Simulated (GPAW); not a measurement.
# 1T-CaBr2 monolayer: work function by functional and basis

Aim: the work function of both faces of 1T-CaBr2 monolayer, and its spread over functionals and bases. Where a layer proves gapped, the work function hangs on where the smearing puts the Fermi level, and the band edges take its place.

Calculated with GPAW 26.7.0; GPAW, PAW setups; layer in a repeated cell with vacuum, relaxation of atoms and in-plane cell, in the first sound run; inputs show where later runs differ.

## (1) The structure

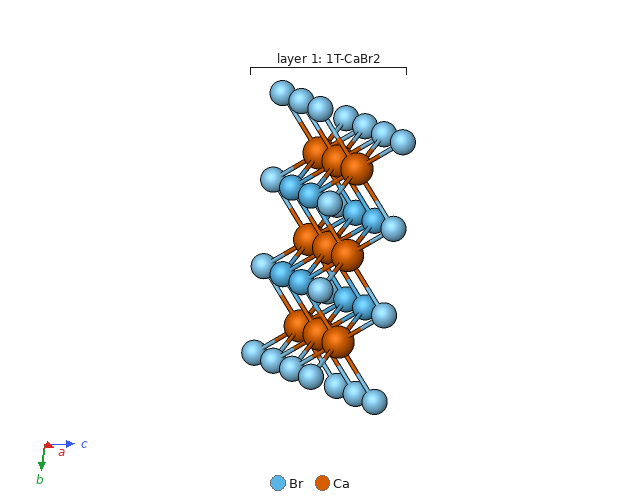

Start, viewed from the side, with the c axis across the page; bromine blue, calcium orange. 2×2×1 cells are drawn. Some periodic images of atoms are drawn too.

The cell holds 3 atoms: 2 Br and 1 Ca. Its edges and angles: a = 4.270 Å, b = 4.270 Å, c = 19.024 Å, α = 90.0°, β = 90.0°, γ = 120.0°. Vacuum lies along c.

## (2) Relaxation

Forces are removed first; all later runs use this geometry.

Contents of run.py:

```python
import json
import numpy as np
from ase import Atoms
from ase.filters import FrechetCellFilter
from ase.optimize import BFGS
from gpaw import GPAW, PW

slab = Atoms(
    ['Br', 'Ca', 'Br'],
    positions=[
        [2.13500, 1.23264, 8.00000],
        [0.00000, 0.00000, 9.51196],
        [-0.00000, 2.46529, 11.02393]],
    cell=[[4.27, 0.0, 0.0], [-2.135, 3.69793, 0.0], [0.0, 0.0, 19.0239]],
    pbc=[True, True, True])

slab.calc = GPAW(mode=PW(600), xc='PBE', kpts={'size': (9, 9, 1), 'gamma': True},
                 occupations={'name': 'fermi-dirac', 'width': 0.05}, nbands='160%',
                 convergence={'density': 1e-05}, maxiter=200,
                 symmetry={'tolerance': 1e-3}, txt='slab.txt')
result = {}
# The in-plane cell is free; stress needs a cell that repeats along all three vectors
path = []
opt = BFGS(FrechetCellFilter(slab, mask=[1, 1, 0, 0, 0, 1]), maxstep=0.2)
opt.attach(lambda: path.append((slab.get_potential_energy(), slab.positions.tolist(), slab.get_forces().tolist())))
result['relaxed'] = bool(opt.run(fmax=0.02, steps=45))
result['path'] = path
result['cell'] = slab.cell.tolist()
print('in-plane lattice', slab.cell.cellpar().round(4)[[0, 1, 5]])
energy = slab.get_potential_energy()
fermi = slab.calc.get_fermi_level()
v = slab.calc.get_electrostatic_potential().mean((0, 1)) - fermi
n = slab.calc.get_pseudo_density().mean((0, 1))
L = slab.cell[2, 2]
z = np.arange(len(v)) * L / len(v)
low, high = slab.positions[:, 2].min(), slab.positions[:, 2].max()
below, above = np.interp([low - 5.8, high + 5.8], z, v)
slopes = [np.interp(x, z, np.gradient(v, z)) for x in (low - 5.8, high + 5.8)]
eps = np.array([[slab.calc.get_eigenvalues(k, s) for k in range(len(slab.calc.get_ibz_k_points()))]
                for s in range(slab.calc.get_number_of_spins())]) - fermi
top, bottom = eps[eps < 0].max(), eps[eps > 0].min()
dipole = slab.get_dipole_moment()[2]
print(f'energy {energy:.4f} eV, Fermi level {fermi:.4f} eV, dipole {dipole:.5f} e A')
print(f'potential 5.8 A off the faces, from the Fermi level: lower {below:.4f} eV, upper {above:.4f} eV')
print(f'slope of the potential there: lower {slopes[0]:.5f}, upper {slopes[1]:.5f} eV/A')
print(f'nearest levels on the mesh: {top:.4f} and {bottom:.4f} eV')
print('magnetic moment', round(slab.get_magnetic_moment(), 3))
result.update(energy=energy, fermi=fermi, dipole=dipole, below=below, above=above, slopes=slopes, edges=[top, bottom],
              z=z.tolist(), v=v.tolist(), n=n.tolist(), positions=slab.positions.tolist(),
              forces=slab.get_forces(apply_constraint=False).tolist(), moments=slab.get_magnetic_moments().tolist())
json.dump(result, open('result.json', 'w'))
```

Started as:

```sh
$ OMP_NUM_THREADS=1 OPENBLAS_NUM_THREADS=1 python run.py
```

What it wrote:

```text
Step          Energy          fmax
BFGS:    0      -11.455410        0.245531
BFGS:    1      -11.458431        0.220768
BFGS:    2      -11.470412        0.032261
BFGS:    3      -11.470486        0.023185
BFGS:    4      -11.470537        0.027782
BFGS:    5      -11.470678        0.033812
BFGS:    6      -11.470840        0.031857
BFGS:    7      -11.470957        0.018142
in-plane lattice [  4.2981   4.2981 120.    ]
energy -11.4710 eV, Fermi level -2.3110 eV, dipole 0.00028 e A
potential 5.8 A off the faces, from the Fermi level: lower 4.9005 eV, upper 4.8997 eV
slope of the potential there: lower 0.00019, upper 0.00017 eV/A
nearest levels on the mesh: -2.7078 and 2.3290 eV
magnetic moment 0.0
```

The job ended after 2.6 min (1 thread of Intel Xeon Platinum 8488C (Sapphire Rapids), shared host; peak memory 0.38 GiB).

Numbers from this step:

```yaml
dipole_along_the_normal: 2.78e-4 e·Å
levels_nearest_the_fermi_level_on_the_mesh: -2.708, 2.329 eV from the Fermi level
```

Table of electrostatic potential energy of an electron (without an applied field's), less the Fermi level, planar mean by z:

```csv
z (Å),"electrostatic potential energy of an electron (without an applied field's), less the Fermi level, planar mean (eV)"
0,4.90
1,4.90
2,4.90
3,4.90
4,4.90
5,4.90
6,4.83
7,3.09
8,-9.38
9,-4.16
10,-4.41
11,-9.33
12,2.96
13,4.82
14,4.90
15,4.90
16,4.90
17,4.90
18,4.90
```

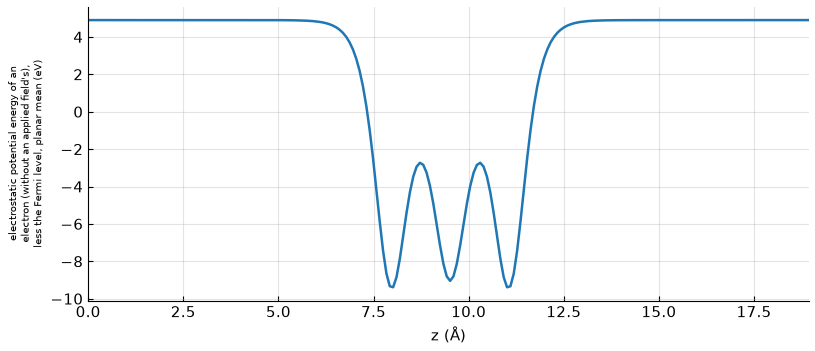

Electrostatic potential energy of an electron (without an applied field's), less the Fermi level, planar mean against z.

Table of pseudo valence density, planar mean by z:

```
z (Å)  pseudo valence density, planar mean (e/Å³)
    4                                      7.5e-6
    5                                      1.8e-4
    6                                     0.00421
    7                                      0.0961
    8                                       0.252
    9                                       0.304
   10                                       0.319
   11                                       0.254
   12                                       0.102
   13                                     0.00462
   14                                      2.0e-4
   15                                      8.0e-6
```

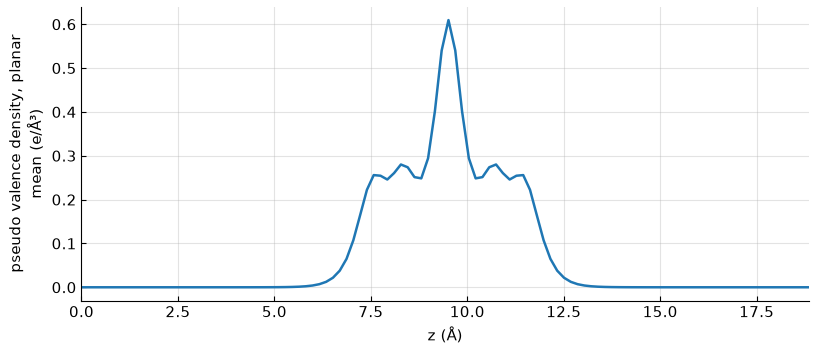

Pseudo valence density, planar mean against z.

The relaxation lowered the energy of the cell by 0.0155 eV (energies extrapolated to zero smearing; the optimiser's log prints free energies). The largest force left on a free atom is 0.012 eV/Å.

## (3) Plane waves, PBE

With the geometry fixed, the planar mean of the potential gives the vacuum level on each side.

This step: GPAW, PAW setups; slab in vacuum (GPAW 26.7.0).

The cell differs from the one that the last finished run ended in (c 19.024 → 19.123 Å).

run.py, as its differences from that of step 2:

```diff
@@ -3,4 +3,2 @@
 from ase import Atoms
-from ase.filters import FrechetCellFilter
-from ase.optimize import BFGS
 from gpaw import GPAW, PW
@@ -10,21 +8,14 @@
     positions=[
-        [2.13500, 1.23264, 8.00000],
-        [0.00000, 0.00000, 9.51196],
-        [-0.00000, 2.46529, 11.02393]],
-    cell=[[4.27, 0.0, 0.0], [-2.135, 3.69793, 0.0], [0.0, 0.0, 19.0239]],
-    pbc=[True, True, True])
+        [2.14906, 1.24076, 8.00000],
+        [-0.00000, 0.00000, 9.56162],
+        [-0.00000, 2.48152, 11.12324]],
+    cell=[[4.29812, -0.0, 0.0], [-2.14906, 3.72228, 0.0], [0.0, 0.0, 19.1232]],
+    pbc=[True, True, False])
 
-slab.calc = GPAW(mode=PW(600), xc='PBE', kpts={'size': (9, 9, 1), 'gamma': True},
+slab.calc = GPAW(mode=PW(400), xc='PBE', kpts={'size': (9, 9, 1), 'gamma': True},
                  occupations={'name': 'fermi-dirac', 'width': 0.05}, nbands='160%',
                  convergence={'density': 1e-05}, maxiter=200,
+                 poissonsolver={'dipolelayer': 'xy'},
                  symmetry={'tolerance': 1e-3}, txt='slab.txt')
 result = {}
-# The in-plane cell is free; stress needs a cell that repeats along all three vectors
-path = []
-opt = BFGS(FrechetCellFilter(slab, mask=[1, 1, 0, 0, 0, 1]), maxstep=0.2)
-opt.attach(lambda: path.append((slab.get_potential_energy(), slab.positions.tolist(), slab.get_forces().tolist())))
-result['relaxed'] = bool(opt.run(fmax=0.02, steps=45))
-result['path'] = path
-result['cell'] = slab.cell.tolist()
-print('in-plane lattice', slab.cell.cellpar().round(4)[[0, 1, 5]])
 energy = slab.get_potential_energy()
```

What it wrote:

```text
energy -11.4393 eV, Fermi level -2.4814 eV, dipole 0.00042 e A
potential 5.8 A off the faces, from the Fermi level: lower 5.0597 eV, upper 5.0546 eV
slope of the potential there: lower -0.00001, upper 0.00001 eV/A
nearest levels on the mesh: -2.5508 and 2.4845 eV
magnetic moment 0.0
```

Elapsed: 13 s, on 1 thread; peak memory 0.21 GiB.

Numbers from this step:

* dipole along the normal: 4.23e-4 e·Å
* levels nearest the Fermi level on the mesh: -2.551, 2.485 eV from the Fermi level
* upper work function: 5.055 eV
* lower work function: 5.060 eV
* upper ionisation energy: 7.605 eV

Electrostatic potential energy of an electron (without an applied field's), less the Fermi level, planar mean against z:

| z (Å) | electrostatic potential energy of an electron (without an applied field's), less the Fermi level, planar mean (eV) |
| --- | --- |
| 0 | 5.06 |
| 1 | 5.06 |
| 2 | 5.06 |
| 3 | 5.06 |
| 4 | 5.06 |
| 5 | 5.06 |
| 6 | 5.00 |
| 7 | 3.52 |
| 8 | -9.16 |
| 9 | -3.56 |
| 10 | -4.81 |
| 11 | -8.84 |
| 12 | 2.80 |
| 13 | 4.96 |
| 14 | 5.05 |
| 15 | 5.05 |
| 16 | 5.05 |
| 17 | 5.05 |
| 18 | 5.05 |
| 19 | 5.06 |

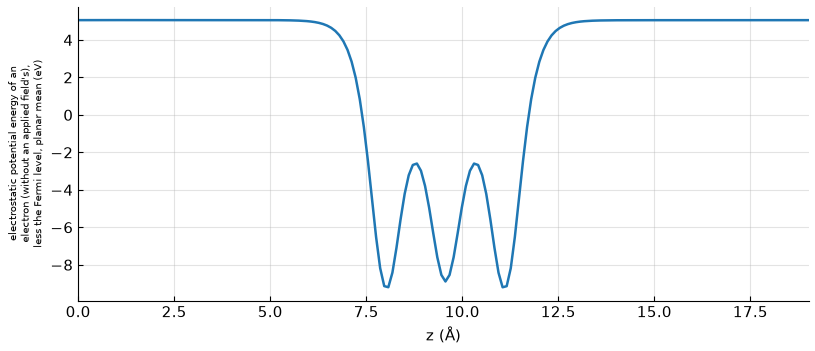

Electrostatic potential energy of an electron (without an applied field's), less the Fermi level, planar mean, plotted against z.

The pseudo valence density, planar mean by z:

```csv
z (Å),"pseudo valence density, planar mean (e/Å³)"
4,6.2e-6
5,1.6e-4
6,0.00372
7,0.0827
8,0.251
9,0.292
10,0.344
11,0.257
12,0.118
13,0.00542
14,2.3e-4
15,9.7e-6
```

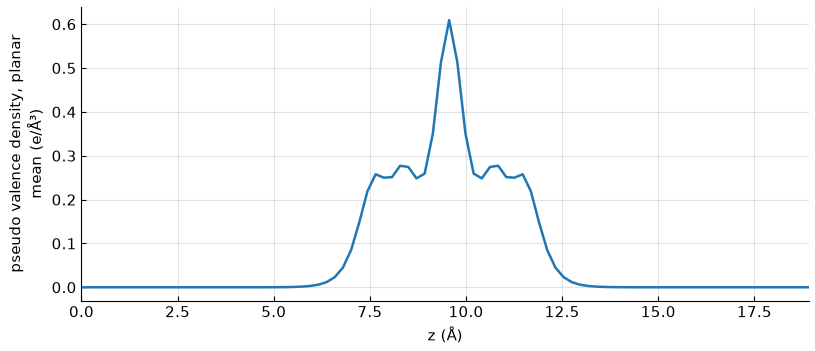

Pseudo valence density, planar mean, plotted against z.

The layer is gapped, so the Fermi level lies somewhere inside the gap, set by smearing and numerics, and these work functions are no property of the material; the band edges below the vacuum level are. The potential is flat to 6.4e-6 eV/Å where it is read, so the vacuum is wide enough.

## (4) Self-consistent run: xc = "vdW-DF2"

The same geometry under vdW-DF2, to see how far the functional moves the levels against the vacuum (the van der Waals functionals take revPBE setups).

run.py, as its differences from that of step 3:

```diff
@@ -14,3 +14,3 @@
 
-slab.calc = GPAW(mode=PW(400), xc='PBE', kpts={'size': (9, 9, 1), 'gamma': True},
+slab.calc = GPAW(mode=PW(400), xc='vdW-DF2', kpts={'size': (9, 9, 1), 'gamma': True},
                  occupations={'name': 'fermi-dirac', 'width': 0.05}, nbands='160%',
```

What it wrote:

```text
energy -184.4528 eV, Fermi level -2.5101 eV, dipole 0.00042 e A
potential 5.8 A off the faces, from the Fermi level: lower 5.1587 eV, upper 5.1536 eV
slope of the potential there: lower -0.00002, upper 0.00002 eV/A
nearest levels on the mesh: -2.7619 and 2.1450 eV
magnetic moment 0.0
```

It took 23 s on 1 thread; peak memory 0.4 GiB.

Numbers from this step:

```
dipole along the normal                    : 4.24e-4 e·Å
levels nearest the Fermi level on the mesh : -2.762, 2.145 eV from the Fermi level
upper work function                        : 5.154 eV
lower work function                        : 5.159 eV
upper ionisation energy                    : 7.916 eV
```

Electrostatic potential energy of an electron (without an applied field's), less the Fermi level, planar mean against z:

```csv
z (Å),"electrostatic potential energy of an electron (without an applied field's), less the Fermi level, planar mean (eV)"
0,5.16
1,5.16
2,5.16
3,5.16
4,5.16
5,5.16
6,5.08
7,3.52
8,-9.27
9,-3.79
10,-5.04
11,-8.97
12,2.78
13,5.04
14,5.15
15,5.15
16,5.15
17,5.15
18,5.15
19,5.16
```

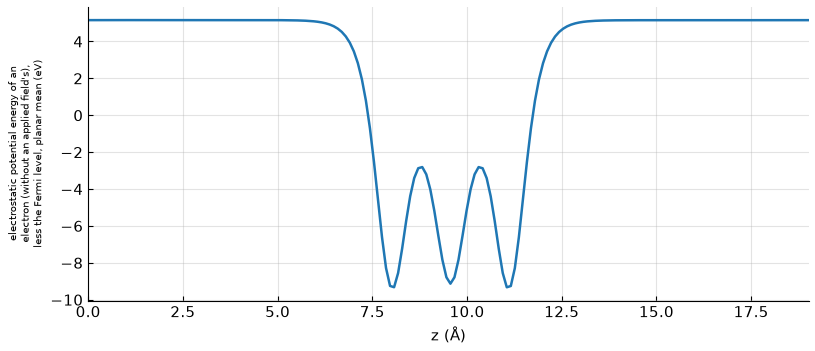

Electrostatic potential energy of an electron (without an applied field's), less the Fermi level, planar mean, plotted against z.

Pseudo valence density, planar mean against z:

```csv
z (Å),"pseudo valence density, planar mean (e/Å³)"
4,8.7e-6
5,1.9e-4
6,0.00415
7,0.0827
8,0.251
9,0.290
10,0.344
11,0.257
12,0.118
13,0.00596
14,2.7e-4
15,1.3e-5
```

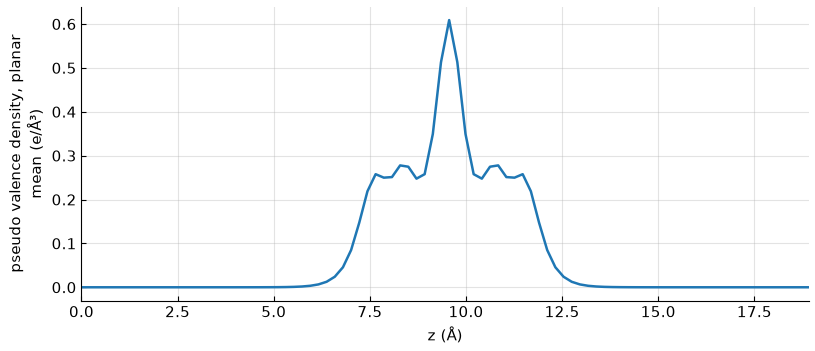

Pseudo valence density, planar mean against z.

Force by atom:

```
atom  x (eV/Å)  y (eV/Å)  z (eV/Å)   size
 Br1     0.000     0.000    -0.199  0.199
 Ca2     0.000     0.000     0.000  0.000
 Br3     0.000     0.000     0.199  0.199
```

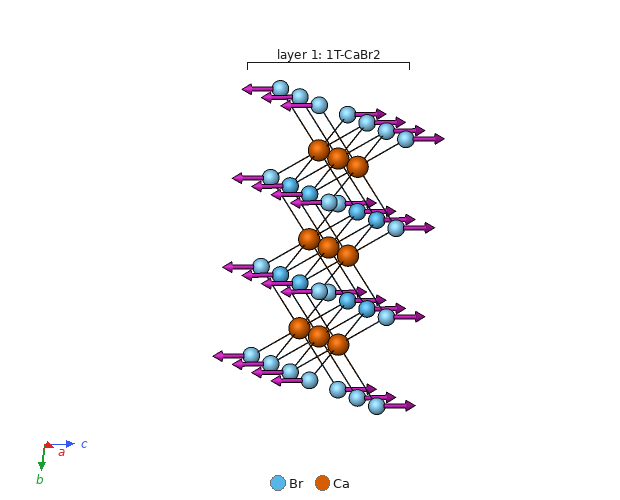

Force as arrows, the longest 0.199 eV/Å. 2×2×1 cells are drawn. Some periodic images of atoms are drawn too.

The highest filled level lies 2.76 eV under the Fermi level, so the ionisation energy from the upper face is 5.154 + 2.76 = 7.916 eV, against 7.605 eV in the base run.

## (5) OptPBE vdW: xc = "optPBE-vdW"

The same geometry under optPBE-vdW, to see how far the functional moves the levels against the vacuum (the van der Waals functionals take revPBE setups).

run.py, as its differences from that of step 4:

```diff
@@ -14,3 +14,3 @@
 
-slab.calc = GPAW(mode=PW(400), xc='vdW-DF2', kpts={'size': (9, 9, 1), 'gamma': True},
+slab.calc = GPAW(mode=PW(400), xc='optPBE-vdW', kpts={'size': (9, 9, 1), 'gamma': True},
                  occupations={'name': 'fermi-dirac', 'width': 0.05}, nbands='160%',
```

What it wrote:

```text
energy -42.3154 eV, Fermi level -2.5080 eV, dipole 0.00042 e A
potential 5.8 A off the faces, from the Fermi level: lower 5.1261 eV, upper 5.1210 eV
slope of the potential there: lower -0.00001, upper 0.00001 eV/A
nearest levels on the mesh: -2.6789 and 2.3771 eV
magnetic moment 0.0
```

The job ended after 24 s (1 thread; peak memory 0.4 GiB).

Numbers from this step:

```
dipole along the normal                    : 4.23e-4 e·Å
levels nearest the Fermi level on the mesh : -2.679, 2.377 eV from the Fermi level
upper work function                        : 5.121 eV
lower work function                        : 5.126 eV
upper ionisation energy                    : 7.800 eV
```

The highest filled level lies 2.68 eV under the Fermi level, so the ionisation energy from the upper face is 5.121 + 2.68 = 7.800 eV, against 7.605 eV in the base run.

## (6) Self-consistent run: xc = "RPBE"

The same geometry under RPBE, to see how far the functional moves the levels against the vacuum.

run.py, as its differences from that of step 5:

```diff
@@ -14,3 +14,3 @@
 
-slab.calc = GPAW(mode=PW(400), xc='optPBE-vdW', kpts={'size': (9, 9, 1), 'gamma': True},
+slab.calc = GPAW(mode=PW(400), xc='RPBE', kpts={'size': (9, 9, 1), 'gamma': True},
                  occupations={'name': 'fermi-dirac', 'width': 0.05}, nbands='160%',
```

What it wrote:

```text
energy -10.8459 eV, Fermi level -2.3704 eV, dipole 0.00042 e A
potential 5.8 A off the faces, from the Fermi level: lower 4.9609 eV, upper 4.9558 eV
slope of the potential there: lower -0.00001, upper 0.00001 eV/A
nearest levels on the mesh: -2.5880 and 2.5799 eV
magnetic moment 0.0
```

It took 14 s on 1 thread; peak memory 0.21 GiB.

This step gave:

```yaml
levels_nearest_the_fermi_level_on_the_mesh: -2.588, 2.580 eV from the Fermi level
upper_work_function: 4.956 eV
lower_work_function: 4.961 eV
upper_ionisation_energy: 7.544 eV
```

The highest filled level lies 2.59 eV under the Fermi level, so the ionisation energy from the upper face is 4.956 + 2.59 = 7.544 eV, against 7.605 eV in the base run.

## (7) Self-consistent run: xc = "revPBE"

The same geometry under revPBE, to see how far the functional moves the levels against the vacuum.

run.py, as its differences from that of step 6:

```diff
@@ -14,3 +14,3 @@
 
-slab.calc = GPAW(mode=PW(400), xc='RPBE', kpts={'size': (9, 9, 1), 'gamma': True},
+slab.calc = GPAW(mode=PW(400), xc='revPBE', kpts={'size': (9, 9, 1), 'gamma': True},
                  occupations={'name': 'fermi-dirac', 'width': 0.05}, nbands='160%',
```

What it wrote:

```text
energy -10.8783 eV, Fermi level -2.3850 eV, dipole 0.00042 e A
potential 5.8 A off the faces, from the Fermi level: lower 4.9656 eV, upper 4.9605 eV
slope of the potential there: lower -0.00001, upper 0.00001 eV/A
nearest levels on the mesh: -2.5728 and 2.5703 eV
magnetic moment 0.0
```

It took 14 s on 1 thread; peak memory 0.21 GiB.

Numbers from this step:

- levels nearest the Fermi level on the mesh: -2.573, 2.570 eV from the Fermi level
- upper work function: 4.960 eV
- lower work function: 4.966 eV
- upper ionisation energy: 7.533 eV

The highest filled level lies 2.57 eV under the Fermi level, so the ionisation energy from the upper face is 4.960 + 2.57 = 7.533 eV, against 7.605 eV in the base run.

## (8) Self-consistent run: xc = "LDA"

The same geometry under LDA, to see how far the functional moves the levels against the vacuum.

run.py, as its differences from that of step 7:

```diff
@@ -14,3 +14,3 @@
 
-slab.calc = GPAW(mode=PW(400), xc='revPBE', kpts={'size': (9, 9, 1), 'gamma': True},
+slab.calc = GPAW(mode=PW(400), xc='LDA', kpts={'size': (9, 9, 1), 'gamma': True},
                  occupations={'name': 'fermi-dirac', 'width': 0.05}, nbands='160%',
```

What it wrote:

```text
energy -12.5503 eV, Fermi level -2.7492 eV, dipole 0.00042 e A
potential 5.8 A off the faces, from the Fermi level: lower 5.3091 eV, upper 5.3040 eV
slope of the potential there: lower -0.00001, upper 0.00001 eV/A
nearest levels on the mesh: -2.4938 and 2.3423 eV
magnetic moment 0.0
```

It took 13 s on 1 thread; peak memory 0.2 GiB.

This step gave:

```
levels nearest the Fermi level on the mesh : -2.494, 2.342 eV from the Fermi level
upper work function                        : 5.304 eV
lower work function                        : 5.309 eV
upper ionisation energy                    : 7.798 eV
```

Table of electrostatic potential energy of an electron (without an applied field's), less the Fermi level, planar mean by z:

| z (Å) | electrostatic potential energy of an electron (without an applied field's), less the Fermi level, planar mean (eV) |
| --- | --- |
| 0 | 5.31 |
| 2 | 5.31 |
| 4 | 5.31 |
| 6 | 5.25 |
| 8 | -8.84 |
| 10 | -4.46 |
| 12 | 3.05 |
| 14 | 5.30 |
| 16 | 5.30 |
| 18 | 5.30 |

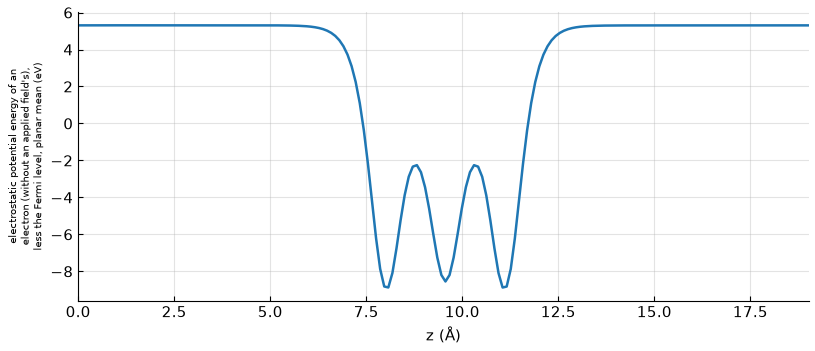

Electrostatic potential energy of an electron (without an applied field's), less the Fermi level, planar mean against z.

The highest filled level lies 2.49 eV under the Fermi level, so the ionisation energy from the upper face is 5.304 + 2.49 = 7.798 eV, against 7.605 eV in the base run.

(Continued in part 2 of 2.)

[Logs are printed without paths, hosts, clocks, repeated set-up lines and the standing remarks that a program may print on its own settings, such as how far it seeks lower states.]

[Hosts, paths, dates, database ids (printed as entryN), source tags and the programs' standing remarks are cut or masked in the printed files.]
